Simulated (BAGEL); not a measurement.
# HF/3-21G (density fitting with qzvpp-jkfit) run of C2H3Al (ethynylalumane)

Aim: the energy change on altering one bond length of C2H3Al (ethynylalumane) at HF/3-21G (density fitting with qzvpp-jkfit), from 2 runs. 

Program for the calculation: BAGEL 1.2.2.

1 further run of the same task is left out (set aside as unsound or not needed). Runs told in other sessions of the task aren't counted.

### Step 1. The system as given

The species is C2H3Al (6 atoms), meant as a singlet with charge 0. As SMILES, `C#[C][AlH2]`. The shape is that of a PBE0-D4/def2-TZVP optimisation.

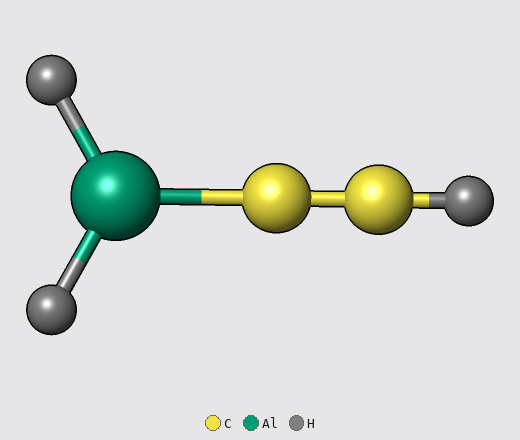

The structure, seen from a chosen angle (carbon yellow, aluminium teal, hydrogen grey).

### Step 2. The energy at HF/3-21G (density fitting with qzvpp-jkfit)

Contents of job.json:

```json
{ "bagel": [

{
  "title": "molecule",
  "basis": "3-21g",
  "df_basis": "qzvpp-jkfit",
  "angstrom": true,
  "geometry": [
    { "atom": "C", "xyz": [      -0.792800,      -1.637600,      -0.298100 ] },
    { "atom": "C", "xyz": [      -0.266100,      -0.564200,      -0.106200 ] },
    { "atom": "Al", "xyz": [       0.564800,       1.124200,       0.195000 ] },
    { "atom": "H", "xyz": [      -1.257000,      -2.583100,      -0.467400 ] },
    { "atom": "H", "xyz": [       1.356700,       1.804700,      -0.990500 ] },
    { "atom": "H", "xyz": [       0.436600,       1.792000,       1.621000 ] }
  ]
},

{ "title": "hf" },

{ "title": "print", "file": "orbitals.molden", "orbitals": true }

]}
```

Run with:

```console
BAGEL_NUM_THREADS=1 BAGEL job.json > job.out
```

What it wrote:

```text
* using 1 threads per process

  ===============================================================
  ===============================================================

  *** Geometry ***

  { "atom" : "C", "xyz" : [     -1.498175,     -3.094616,     -0.563327 ] },
  { "atom" : "C", "xyz" : [     -0.502856,     -1.066183,     -0.200689 ] },
  { "atom" : "Al", "xyz" : [      1.067317,      2.124430,      0.368497 ] },
  { "atom" : "H", "xyz" : [     -2.375386,     -4.881352,     -0.883258 ] },
  { "atom" : "H", "xyz" : [      2.563791,      3.410389,     -1.871774 ] },
  { "atom" : "H", "xyz" : [      0.825054,      3.386389,      3.063246 ] },

  Number of auxiliary basis functions:      332

  Since a DF basis is specified, we compute 2- and 3-index integrals:
    o Being stored without compression. Storage requirement is 0.004 GB

  Number of basis functions:       37
  Number of electrons      :       28

    * METHOD: MOLECULE                             0.07

  *** RHF ***

  === Nuclear Repulsion ===
    69.4104621829

      * DIIS with orbital gradients will be used.

  === RHF iteration (3-21g) ===
      0       -317.51678826          0.01953736           0.01
      1       -317.56686487          0.00822758           0.01
      2       -317.57419846          0.00343085           0.01
      3       -317.57551506          0.00087397           0.01
      4       -317.57562032          0.00010837           0.01
      5       -317.57562534          0.00005500           0.01
      6       -317.57562702          0.00002490           0.01
      7       -317.57562744          0.00000381           0.01
      8       -317.57562744          0.00000074           0.01
      9       -317.57562744          0.00000019           0.01
     10       -317.57562744          0.00000005           0.01
     11       -317.57562744          0.00000001           0.01
    * SCF iteration converged.

    * Permanent dipole moment:
           (    0.102340,     0.209429,     0.037751) a.u.

    * METHOD: HF                                   0.17

    * METHOD: PRINT                                0.00

  ===============================================================
```

Run time: 0.38 s. Hardware: 1 thread of Arm Neoverse V1, shared host.

### Step 3. The distorted shape at the same level

Contents of calc.json:

```json
{ "bagel": [

{
  "title": "molecule",
  "basis": "3-21g",
  "df_basis": "qzvpp-jkfit",
  "angstrom": true,
  "geometry": [
    { "atom": "C", "xyz": [      -1.424834,      -2.925668,      -0.528378 ] },
    { "atom": "C", "xyz": [      -0.266100,      -0.564200,      -0.106200 ] },
    { "atom": "Al", "xyz": [       0.564800,       1.124200,       0.195000 ] },
    { "atom": "H", "xyz": [      -1.889034,      -3.871168,      -0.697678 ] },
    { "atom": "H", "xyz": [       1.356700,       1.804700,      -0.990500 ] },
    { "atom": "H", "xyz": [       0.436600,       1.792000,       1.621000 ] }
  ]
},

{ "title": "hf", "charge": 0 },

{ "title": "print", "file": "orbitals.molden", "orbitals": true }

]}
```

Run with:

```console
BAGEL_NUM_THREADS=1 BAGEL calc.json > calc.out
```

What it wrote:

```text
* using 1 threads per process

  ===============================================================
  ===============================================================

  *** Geometry ***

  { "atom" : "C", "xyz" : [     -2.692546,     -5.528711,     -0.998490 ] },
  { "atom" : "C", "xyz" : [     -0.502856,     -1.066183,     -0.200689 ] },
  { "atom" : "Al", "xyz" : [      1.067317,      2.124430,      0.368497 ] },
  { "atom" : "H", "xyz" : [     -3.569757,     -7.315447,     -1.318420 ] },
  { "atom" : "H", "xyz" : [      2.563791,      3.410389,     -1.871774 ] },
  { "atom" : "H", "xyz" : [      0.825054,      3.386389,      3.063246 ] },

  Number of auxiliary basis functions:      332

  Since a DF basis is specified, we compute 2- and 3-index integrals:
    o Being stored without compression. Storage requirement is 0.004 GB

  Number of basis functions:       37
  Number of electrons      :       28

    * METHOD: MOLECULE                             0.07

  *** RHF ***

  === Nuclear Repulsion ===
    55.2178073405

      * DIIS with orbital gradients will be used.

  === RHF iteration (3-21g) ===
      0       -316.93458099          0.02114157           0.01
      1       -314.86472281          0.09660758           0.01
      2       -317.03955398          0.00895135           0.01
      3       -317.06660564          0.00439830           0.01
      4       -317.07431260          0.00194162           0.01
      5       -317.07678868          0.00067397           0.01
      6       -317.07689691          0.00044108           0.01
      7       -317.07693664          0.00007340           0.01
      8       -317.07693841          0.00001786           0.01
      9       -317.07693858          0.00000524           0.01
     10       -317.07693861          0.00000161           0.01
     11       -317.07693861          0.00000114           0.01
     12       -317.07693861          0.00000101           0.01
     13       -317.07693861          0.00000074           0.01
     14       -317.07693861          0.00000043           0.01
     15       -317.07693861          0.00000036           0.01
     16       -317.07693861          0.00000027           0.01
     17       -317.07693861          0.00000021           0.01
     18       -317.07693861          0.00000016           0.01
     19       -317.07693861          0.00000013           0.01
     20       -317.07693861          0.00000010           0.01
     21       -317.07693861          0.00000008           0.01
     22       -317.07693861          0.00000006           0.01
     23       -317.07693861          0.00000004           0.01
     24       -317.07693861          0.00000004           0.01
     25       -317.07693861          0.00000003           0.01
     26       -317.07693861          0.00000002           0.01
     27       -317.07693861          0.00000002           0.01
     28       -317.07693861          0.00000001           0.01
     29       -317.07693861          0.00000001           0.01
     30       -317.07693861          0.00000001           0.01
     31       -317.07693861          0.00000001           0.01
    * SCF iteration converged.

    * Permanent dipole moment:
           (    0.610293,     1.243518,     0.222388) a.u.

    * METHOD: HF                                   0.37

    * METHOD: PRINT                                0.00

  ===============================================================
```

It took 0.56 s on 1 thread of Arm Neoverse V1, shared host.

### Step 4. What came out

Level: HF/3-21G (density fitting with qzvpp-jkfit).

| quantity | value |
| --- | --- |
| first shape: total energy | -317.57563 Eh |
| first shape: dipole moment | 0.60 D |
| first shape: HOMO energy | -10.61 eV |
| first shape: LUMO energy | 0.98 eV |
| first shape: HOMO–LUMO gap | 11.59 eV |
| distorted shape: total energy | -317.07694 Eh |
| distorted shape: dipole moment | 3.57 D |
| distorted shape: HOMO energy | -6.26 eV |
| distorted shape: LUMO energy | -1.11 eV |
| distorted shape: HOMO–LUMO gap | 5.14 eV |
| energy change with the C1–C2 bond stretched from 1.211 to 2.664 Å | 13.570 eV |

**Reading.** One bond (distorted shape) is far stretched, which a spin-restricted single reference describes badly; a broken-symmetry solution may lie lower. With the C1–C2 bond stretched from 1.211 to 2.664 Å the energy rises by 13.57 eV (313 kcal/mol). The first shape isn't relaxed at this level, so the change isn't measured from a minimum. A restricted reference can't describe the breaking bond well at this length.
